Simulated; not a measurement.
Geometry relaxation of CH$_{2}$NSn

The run: geometry relaxation of CH$_{2}$NSn, multiplicity 2, SMILES N#[C][SnH2]. Method and program: HF/STO-3G, UHF.

The geometry comes from this level: PBE0-D4/def2-TZVP. Figures and captions count atoms from 1; the log counts them from 0 in places.

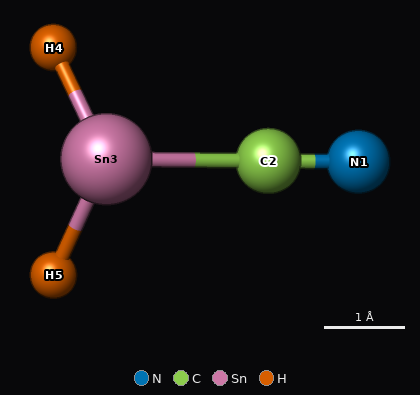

**Figure 1.** The starting structure (ball-and-stick view, seen on its broad side; atoms are numbered from 1 in the order of the input). Sticks mark near contacts. Bond lengths as drawn: C–N 1.15 Å, C–Sn 2.12 Å and H–Sn 1.71 Å.

The input:
```yaml
crystal:
  periodic: [false, false, false]
  atoms:
    - {symbol: N, position_ang: [0.833800, -1.535700, 1.665600]}
    - {symbol: C, position_ang: [0.506000, -0.851500, 0.796000]}
    - {symbol: Sn, position_ang: [0.009600, 0.331100, -0.886300]}
    - {symbol: H, position_ang: [-1.648500, 0.038200, -1.184000]}
    - {symbol: H, position_ang: [0.349000, 1.944400, -0.432600]}
basis:
  gaussian:
    orbitals: STO-3G
hamiltonian:
  xc: hf
relax:
  f_tol: 0.002
magnetization:
  spin_polarized: true
  initial_magnetization: 1
output:
  orbitals: {seedname: orbitals}
```

Run on 1 thread of Arm Neoverse V1, 112 GiB of memory available, shared host.

Launch command:
```bash
dft run molecule.yaml --threads 1 --pin off --max-ram 3480MiB --events-out events.jsonl --progress --plain --runs-dir runs
```

What the program printed:
```
The last accepted step is kept in runs//last_step.txt (removed where the run ends without a failure and the disk answers)
Functional definition: HF
  name "HF"
  exchange = exact_x
  correlation = 0
561 factors; integrals over basis functions are off by at most 1.2e-5 eV
mean field evaluation 1: about -164777.7329 eV, gradient 2.1e1 eV
mean field evaluation 2: about -164777.7242 eV, gradient 2.1e1 eV
mean field evaluation 4: about -164780.5666 eV, gradient 1.7e0 eV
mean field evaluation 8: about -164780.6290 eV, gradient 2.0e-1 eV
mean field evaluation 16: about -164780.6474 eV, gradient 5.3e-4 eV
mean field evaluation 32: about -164780.1944 eV, gradient 2.6e0 eV
mean field -164780.64743782 eV, -6055.5771010055 hartree, gradient 2.7e-5 eV, S^2 0.855161; 0 other end points of the search recorded, 0 dependent functions left out
the calculation of the forces begins
reference -164780.64743782 eV, -6055.5771010055 hartree; 33, 32 occupied and 6, 7 virtual orbitals, 561 factors
relax step   1: F+E_penalty+E_count = -164780.64743782 eV  Δ(F+E_penalty+E_count) = +0.000e0 eV  max|allowed force component| = 2.377e0 eV/Å  Δτ_max = 0.0000 Å  (96 SCF iters, accepted)
these checks for a lower state are left out or cut short: starts, cluster_reference, orbital_swaps, neighbouring_geometries, increment
561 factors; integrals over basis functions are off by at most 3.1e-5 eV
mean field -164780.70055092 eV, -6055.5790528757 hartree, gradient 2.2e-5 eV, S^2 0.955547; 0 other end points of the search recorded, 0 dependent functions left out
the calculation of the forces begins
reference -164780.70055092 eV, -6055.5790528757 hartree; 33, 32 occupied and 6, 7 virtual orbitals, 561 factors
relax step   2: F+E_penalty+E_count = -164780.70055092 eV  Δ(F+E_penalty+E_count) = -5.311e-2 eV  max|allowed force component| = 1.517e0 eV/Å  Δτ_max = 0.1953 Å  (47 SCF iters, accepted)
these checks for a lower state are left out or cut short: starts, cluster_reference, orbital_swaps, neighbouring_geometries, increment
561 factors; integrals over basis functions are off by at most 1.5e-5 eV
mean field evaluation 64: about -164780.8456 eV, gradient 2.3e-4 eV
mean field -164780.84563153 eV, -6055.5843844899 hartree, gradient 1.9e-5 eV, S^2 0.984943; 0 other end points of the search recorded, 0 dependent functions left out
the calculation of the forces begins
reference -164780.84563153 eV, -6055.5843844899 hartree; 33, 32 occupied and 6, 7 virtual orbitals, 561 factors
relax step   3: F+E_penalty+E_count = -164780.84563153 eV  Δ(F+E_penalty+E_count) = -1.451e-1 eV  max|allowed force component| = 2.349e-1 eV/Å  Δτ_max = 0.1054 Å  (51 SCF iters, accepted)
these checks for a lower state are left out or cut short: starts, cluster_reference, orbital_swaps, neighbouring_geometries, increment
561 factors; integrals over basis functions are off by at most 1.5e-5 eV
mean field -164780.84871143 eV, -6055.5844976743 hartree, gradient 1.8e-5 eV, S^2 1.002771; 0 other end points of the search recorded, 0 dependent functions left out
the calculation of the forces begins
reference -164780.84871143 eV, -6055.5844976743 hartree; 33, 32 occupied and 6, 7 virtual orbitals, 561 factors
relax step   4: F+E_penalty+E_count = -164780.84871143 eV  Δ(F+E_penalty+E_count) = -3.080e-3 eV  max|allowed force component| = 6.785e-2 eV/Å  Δτ_max = 0.0092 Å  (43 SCF iters, accepted)
these checks for a lower state are left out or cut short: starts, cluster_reference, orbital_swaps, neighbouring_geometries, increment
561 factors; integrals over basis functions are off by at most 1.5e-5 eV
mean field -164780.84884475 eV, -6055.5845025736 hartree, gradient 1.7e-5 eV, S^2 1.009564; 0 other end points of the search recorded, 0 dependent functions left out
the calculation of the forces begins
reference -164780.84884475 eV, -6055.5845025736 hartree; 33, 32 occupied and 6, 7 virtual orbitals, 561 factors
relax step   5: F+E_penalty+E_count = -164780.84884475 eV  Δ(F+E_penalty+E_count) = -1.333e-4 eV  max|allowed force component| = 1.504e-2 eV/Å  Δτ_max = 0.0018 Å  (43 SCF iters, accepted)
these checks for a lower state are left out or cut short: starts, cluster_reference, orbital_swaps, neighbouring_geometries, increment
561 factors; integrals over basis functions are off by at most 1.5e-5 eV
mean field -164780.84888045 eV, -6055.5845038857 hartree, gradient 1.6e-5 eV, S^2 1.011889; 0 other end points of the search recorded, 0 dependent functions left out
the calculation of the forces begins
reference -164780.84888045 eV, -6055.5845038857 hartree; 33, 32 occupied and 6, 7 virtual orbitals, 561 factors
relax step   6: F+E_penalty+E_count = -164780.84888045 eV  Δ(F+E_penalty+E_count) = -3.570e-5 eV  max|allowed force component| = 8.998e-3 eV/Å  Δτ_max = 0.0037 Å  (43 SCF iters, accepted)
these checks for a lower state are left out or cut short: starts, cluster_reference, orbital_swaps, neighbouring_geometries, increment
561 factors; integrals over basis functions are off by at most 1.5e-5 eV
mean field -164780.84888831 eV, -6055.5845041744 hartree, gradient 1.6e-5 eV, S^2 1.012189; 0 other end points of the search recorded, 0 dependent functions left out
the calculation of the forces begins
reference -164780.84888831 eV, -6055.5845041744 hartree; 33, 32 occupied and 6, 7 virtual orbitals, 561 factors
relax step   7: F+E_penalty+E_count = -164780.84888831 eV  Δ(F+E_penalty+E_count) = -7.857e-6 eV  max|allowed force component| = 5.434e-3 eV/Å  Δτ_max = 0.0017 Å  (44 SCF iters, accepted)
these checks for a lower state are left out or cut short: starts, cluster_reference, orbital_swaps, neighbouring_geometries, increment
561 factors; integrals over basis functions are off by at most 1.5e-5 eV
mean field evaluation 96: about -164780.8568 eV, gradient 1.3e-1 eV
mean field -164780.84889197 eV, -6055.5845043090 hartree, gradient 1.6e-5 eV, S^2 1.012000; 0 other end points of the search recorded, 0 dependent functions left out
the calculation of the forces begins
reference -164780.84889197 eV, -6055.5845043090 hartree; 33, 32 occupied and 6, 7 virtual orbitals, 561 factors
relax step   8: F+E_penalty+E_count = -164780.84889197 eV  Δ(F+E_penalty+E_count) = -3.662e-6 eV  max|allowed force component| = 3.669e-4 eV/Å  Δτ_max = 0.0006 Å  (44 SCF iters, accepted)
```

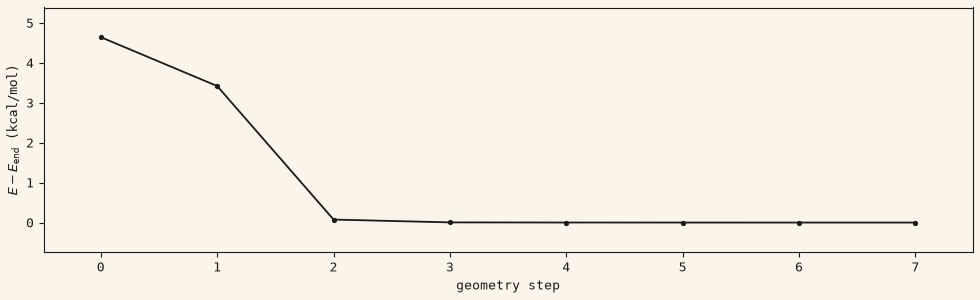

**Figure 2.** Progress of the relaxation, step by step (the first geometry is step 0 here and step 1 in the log).

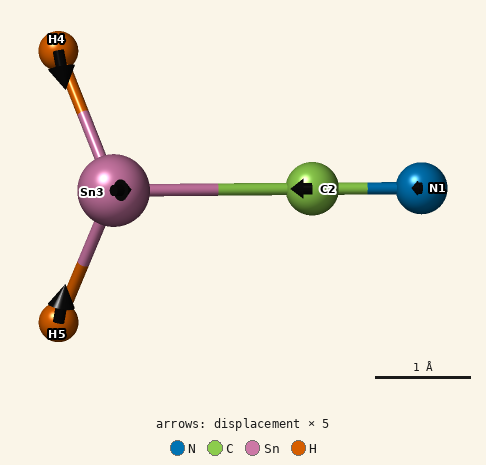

**Figure 3.** The starting structure with the displacements as black arrows, magnified 5 times (ball-and-stick view, seen at a tilt). The two geometries are laid on each other by the best rigid fit. Over 7 geometry steps the energy falls by 4.65 kcal/mol. Largest force component: 2.4 eV/Å at the start, 0.00037 eV/Å at the end. The largest moves after the best rigid fit, 0.085 Å, are those of H4 and H5. Largest moves by element: H 0.085 Å, Sn 0.052 Å, C 0.046 Å, N 0.022 Å. Distances before and after: C2–Sn3 2.115 → 2.027 Å, Sn3–H4 1.710 → 1.628 Å, N1–C2 1.154 → 1.178 Å. Among the angles that change: C2–Sn3–H4 105.7° → 107.9°. (Atoms are counted from 1 in the order of the input.)

```
561 factors; integrals over basis functions are off by at most 1.5e-5 eV
mean field -164780.84889197 eV, -6055.5845043090 hartree, gradient 1.6e-5 eV, S^2 1.012000; 1 other end points of the search recorded, 0 dependent functions left out
the calculation of the forces begins
reference -164780.84889197 eV, -6055.5845043090 hartree; 33, 32 occupied and 6, 7 virtual orbitals, 561 factors
Total energy: -164780.84889197 eV, -6055.5845043090 hartree
Atom 0 at     0.830002    -1.525083     1.646402 Å, force     0.000094    -0.000263     0.000360 eV/Å
Atom 1 at     0.491106    -0.822388     0.763176 Å, force     0.000072    -0.000061     0.000044 eV/Å
Atom 2 at    -0.000596     0.322114    -0.835626 Å, force    -0.000017     0.000160    -0.000367 eV/Å
Atom 3 at    -1.576807     0.077093    -1.161507 Å, force    -0.000038     0.000117    -0.000004 eV/Å
Atom 4 at     0.306196     1.874763    -0.453745 Å, force    -0.000111     0.000046    -0.000034 eV/Å
Dipole moment:    -0.085012     0.374439    -0.724898 e Å
```

Trajectory as extended XYZ (Å, eV, eV/Å), 8 frames, from step=1 to step=8:
```
5
Properties=species:S:1:pos:R:3:forces:R:3 step=1 energy=-164780.64744
N     0.8338   -1.5357    1.6656    0.4550  -1.0013   1.3330
C     0.5060   -0.8515    0.7960   -0.7286   1.6999  -2.3773
Sn    0.0096    0.3311   -0.8863   -0.6891   0.2555   1.1839
H    -1.6485    0.0382   -1.1840    1.3432   0.3453   0.2545
H     0.3490    1.9444   -0.4326   -0.3805  -1.2994  -0.3942
5
Properties=species:S:1:pos:R:3:forces:R:3 step=2 energy=-164780.70055
N     0.8137   -1.5063    1.6430    0.1778  -0.3799   0.4900
C     0.4967   -0.8229    0.7489   -0.0510   0.1610  -0.2691
Sn    0.0223    0.3046   -0.8523    0.8317  -0.8101  -0.1567
H    -1.5049    0.1512   -1.1151   -1.5169  -0.4757  -0.4223
H     0.2221    1.7999   -0.4659    0.5583   1.5048   0.3581
5
Properties=species:S:1:pos:R:3:forces:R:3 step=3 energy=-164780.84563
N     0.8249   -1.5192    1.6461    0.0854  -0.1688   0.1997
C     0.4943   -0.8244    0.7592   -0.0982   0.1964  -0.2349
Sn   -0.0033    0.3262   -0.8392    0.1822  -0.2055   0.0365
H    -1.5693    0.0783   -1.1557   -0.2092  -0.0299  -0.0474
H     0.3032    1.8656   -0.4517    0.0397   0.2078   0.0461
5
Properties=species:S:1:pos:R:3:forces:R:3 step=4 energy=-164780.84871
N     0.8266   -1.5218    1.6476    0.0286  -0.0500   0.0495
C     0.4939   -0.8242    0.7598   -0.0375   0.0667  -0.0679
Sn   -0.0009    0.3235   -0.8384    0.0234  -0.0339   0.0234
H    -1.5771    0.0751   -1.1594   -0.0098   0.0060  -0.0035
H     0.3073    1.8739   -0.4509   -0.0046   0.0111  -0.0016
5
Properties=species:S:1:pos:R:3:forces:R:3 step=5 energy=-164780.84885
N     0.8277   -1.5230    1.6477    0.0084  -0.0097   0.0012
C     0.4933   -0.8237    0.7605   -0.0122   0.0150  -0.0044
Sn   -0.0001    0.3223   -0.8375    0.0004  -0.0035   0.0076
H    -1.5771    0.0766   -1.1600    0.0041   0.0013  -0.0012
H     0.3062    1.8744   -0.4520   -0.0007  -0.0032  -0.0031
5
Properties=species:S:1:pos:R:3:forces:R:3 step=6 energy=-164780.84888
N     0.8303   -1.5255    1.6467    0.0023  -0.0032   0.0019
C     0.4915   -0.8229    0.7634   -0.0061   0.0066  -0.0008
Sn   -0.0011    0.3223   -0.8346    0.0046  -0.0012  -0.0090
H    -1.5770    0.0774   -1.1624    0.0001  -0.0006   0.0042
H     0.3062    1.8752   -0.4545   -0.0010  -0.0016   0.0037
5
Properties=species:S:1:pos:R:3:forces:R:3 step=7 energy=-164780.84889
N     0.8302   -1.5252    1.6462   -0.0019   0.0020   0.0000
C     0.4907   -0.8221    0.7635    0.0036  -0.0030  -0.0020
Sn   -0.0003    0.3220   -0.8360   -0.0031   0.0012   0.0054
H    -1.5767    0.0772   -1.1613    0.0006  -0.0002  -0.0017
H     0.3060    1.8746   -0.4536    0.0009   0.0001  -0.0016
5
Properties=species:S:1:pos:R:3:forces:R:3 step=8 energy=-164780.84889
N     0.8300   -1.5251    1.6464    0.0001  -0.0003   0.0004
C     0.4911   -0.8224    0.7632    0.0001  -0.0001   0.0000
Sn   -0.0006    0.3221   -0.8356    0.0000   0.0002  -0.0004
H    -1.5768    0.0771   -1.1615    0.0000   0.0001   0.0000
H     0.3062    1.8748   -0.4537   -0.0001   0.0000   0.0000
```

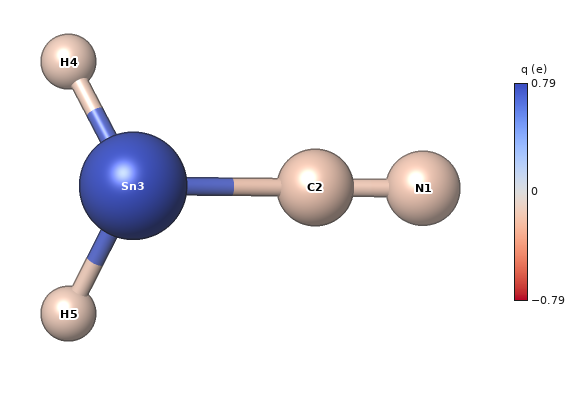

**Figure 4.** Mulliken charges, as the colour of each atom (ball-and-stick view, seen on its broad side; atoms are numbered from 1 in the order of the input; Mulliken charges depend strongly on the basis). By element: N −0.21, C −0.20, Sn +0.75 and H −0.17 e.

Summary:

- outcome: converged
- total energy: −6055.584504 hartree
- basis functions: 39
- largest force: 0.000 eV/Å
- ⟨S²⟩: 1.012
- SCF solution under orbital rotations: stable
- HOMO (either spin): −6.68 eV
- LUMO (either spin): 4.16 eV
- dipole moment: 3.94 D
- wall time: 14 s
- peak memory: 0.13 GiB

Notes:

⟨S²⟩ is 1.01 against 0.75 for a pure state: the solution is spin-contaminated.
